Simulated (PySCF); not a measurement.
## C2H11NPSi (charge +1): NMR shielding calculation

C2H11NPSi, charge +1, SMILES CN(C)[SiH2][PH3+], computed with GIAO PBE0/pcSseg-1 NMR shielding, non-relativistic, gas phase (PySCF 2.14.0).

The geometry comes from this level: GFN2-xTB. Figures and captions count atoms from 1; the log counts them from 0 in places.

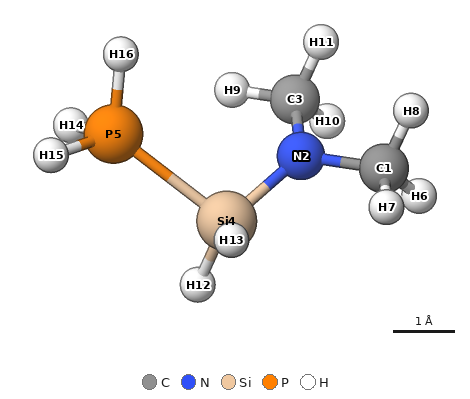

The input geometry (ball-and-stick view, seen at a tilt; atoms are numbered from 1 in the order of the input).

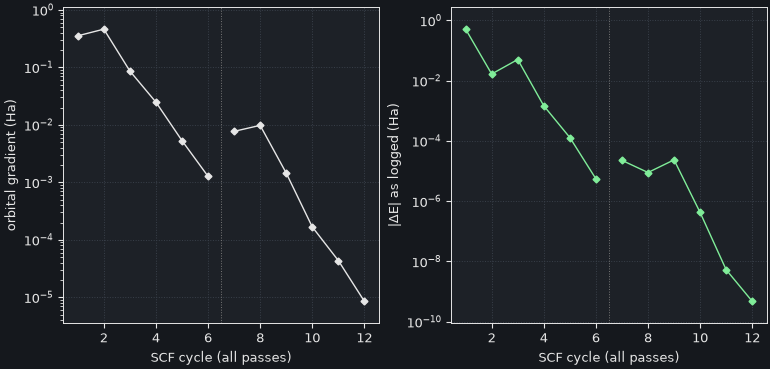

Convergence of the self-consistent field: orbital gradient and size of the energy change against the SCF cycle. The dotted line marks the change from a coarse to the final integration grid. The first 6 cycles use a coarse grid, the final grid takes over at cycle 7, and the field converges after 12 cycles in all.

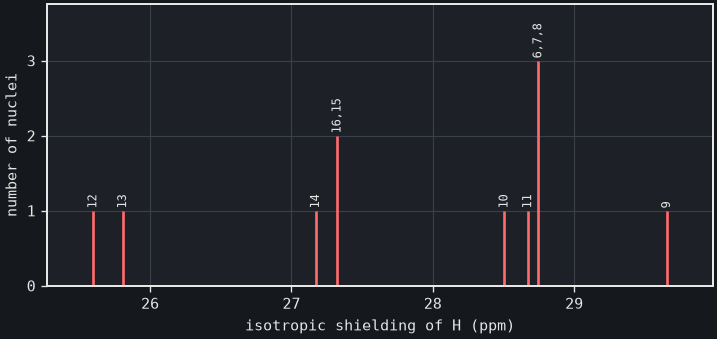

Isotropic shieldings of the hydrogen nuclei in this fixed geometry, labelled by atom number; shielding grows to the right, so chemical shift grows to the left. The least shielded is H12 (25.6 ppm), the most shielded H9 (29.7 ppm).

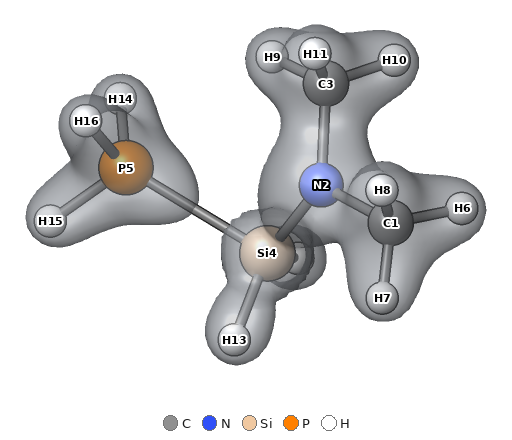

Isosurface of the electron density at 0.6 e/Å³ (grey), seen at a tilt. At this value the surface falls into two separate pieces. It is pinched off along the Si–P (2.38 Å) contacts. On the grid the lowest density along these lines, outside the cores, is 1.8 e/Å³ (C–N, 1.45 Å), 0.98 e/Å³ (Si–N, 1.70 Å), 0.46 e/Å³ (Si–P, 2.38 Å) and 1.9 e/Å³ (C–H, 1.09 Å).

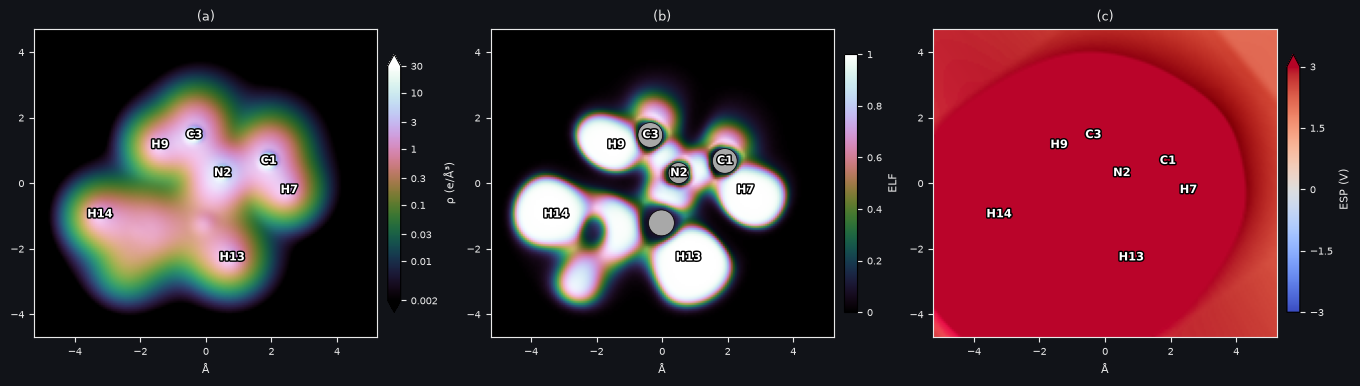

(a) electron density; (b) ELF; (c) molecular electrostatic potential on the plane of atoms N2, C1 and H7. Grey discs, where drawn, cover atomic cores. The section cuts through C, N and H sites. The potential has no marked negative region in this plane.

The input and output of the run follow.

**Input file**
```
{"job": {"kind": "nmr", "xc": "PBE0", "basis": "pcSseg-1"}, "charge": 1, "multiplicity": 1}
C     -1.933047     0.830473    -0.639983
N     -0.722823     0.208840    -0.121704
C     -0.769499     0.050928     1.321213
Si     0.345795    -0.644519    -1.128086
P      2.363723    -0.416917     0.111508
H     -2.805034     0.197744    -0.464569
H     -1.840883     1.007729    -1.707451
H     -2.090813     1.784658    -0.136603
H      0.157695    -0.393480     1.688923
H     -1.602014    -0.586806     1.624554
H     -0.900700     1.028132     1.788744
H      0.325314    -2.107310    -1.259630
H      0.630030     0.126829    -2.330655
H      2.709317    -1.354676     1.060808
H      3.511990    -0.454214    -0.648685
H      2.613350     0.731532     0.830204
```

The first line tells a small driver script what to run in PySCF; the rest is the geometry in Å.

Launched with:
```bash
OMP_NUM_THREADS=1 python <driver script> task.json out
```

**Output**
```
coarse grid: 13304 points
cycle   1  E = -767.6413206003  dE =  5.147e-01  |g| = 3.541e-01  |ddm| = 3.364e+00
cycle   2  E = -767.6245990102  dE =  1.672e-02  |g| = 4.622e-01  |ddm| = 9.273e-01
cycle   3  E = -767.6751968469  dE = -5.060e-02  |g| = 8.638e-02  |ddm| = 5.686e-01
cycle   4  E = -767.6766659227  dE = -1.469e-03  |g| = 2.481e-02  |ddm| = 9.851e-02
cycle   5  E = -767.6767959106  dE = -1.300e-04  |g| = 5.318e-03  |ddm| = 2.218e-02
cycle   6  E = -767.6768014508  dE = -5.540e-06  |g| = 1.273e-03  |ddm| = 4.467e-03
final grid: 116352 points
cycle   7  E = -767.7033993167  dE = -2.272e-05  |g| = 7.709e-03  |ddm| = 2.106e-02
cycle   8  E = -767.7033903387  dE =  8.978e-06  |g| = 9.802e-03  |ddm| = 1.653e-02
cycle   9  E = -767.7034139792  dE = -2.364e-05  |g| = 1.453e-03  |ddm| = 1.017e-02
cycle  10  E = -767.7034144032  dE = -4.240e-07  |g| = 1.679e-04  |ddm| = 1.237e-03
cycle  11  E = -767.7034144085  dE = -5.321e-09  |g| = 4.366e-05  |ddm| = 1.579e-04
cycle  12  E = -767.7034144090  dE = -4.775e-10  |g| = 8.533e-06  |ddm| = 6.565e-05
converged SCF energy = -767.7034144090

GIAO shielding tensors (ppm)
atom      isotropic    diamagn.    paramagn.     s11        s22        s33       span
  0 C      146.367     243.222     -96.855    122.249    130.278    186.575     64.326
  1 N      243.502     329.812     -86.309    216.135    244.903    269.470     53.334
  2 C      142.815     247.815    -105.001    121.814    125.124    181.506     59.691
  3 Si     371.947     880.908    -508.960    319.266    337.681    458.896    139.630
  4 P      519.312     969.626    -450.314    502.661    523.256    532.021     29.360
  5 H       28.731      27.708       1.023     24.140     26.266     35.788     11.648
  6 H       28.736      28.777      -0.040     23.957     26.939     35.313     11.355
  7 H       28.772      28.395       0.377     24.369     26.209     35.737     11.368
  8 H       29.657      33.139      -3.482     24.049     30.557     34.363     10.314
  9 H       28.507      29.656      -1.149     24.650     25.816     35.054     10.405
 10 H       28.674      30.458      -1.784     25.125     25.653     35.243     10.118
 11 H       25.598      28.427      -2.830     21.357     23.756     31.680     10.323
 12 H       25.808      29.428      -3.620     22.494     23.904     31.027      8.533
 13 H       27.172      28.716      -1.543     22.689     23.909     34.920     12.231
 14 H       27.349      27.341       0.008     22.959     23.321     35.766     12.807
 15 H       27.302      29.767      -2.465     22.760     24.372     34.773     12.014
```

**Results in brief**

- outcome: converged
- total energy: −767.703414 hartree
- HOMO: −10.99 eV
- LUMO: −5.45 eV
- isotropic shielding, C: 142.8 to 146.4 ppm
- isotropic shielding, N: 243.5 ppm
- isotropic shielding, Si: 371.9 ppm
- isotropic shielding, P: 519.3 ppm
- isotropic shielding, H: 25.6 to 29.7 ppm
- hardware: 1 CPU thread, shared host
- wall time: 24 s
- peak memory: 0.69 GiB

Hardware: one thread of Arm Neoverse V1. The machine was shared with other jobs.
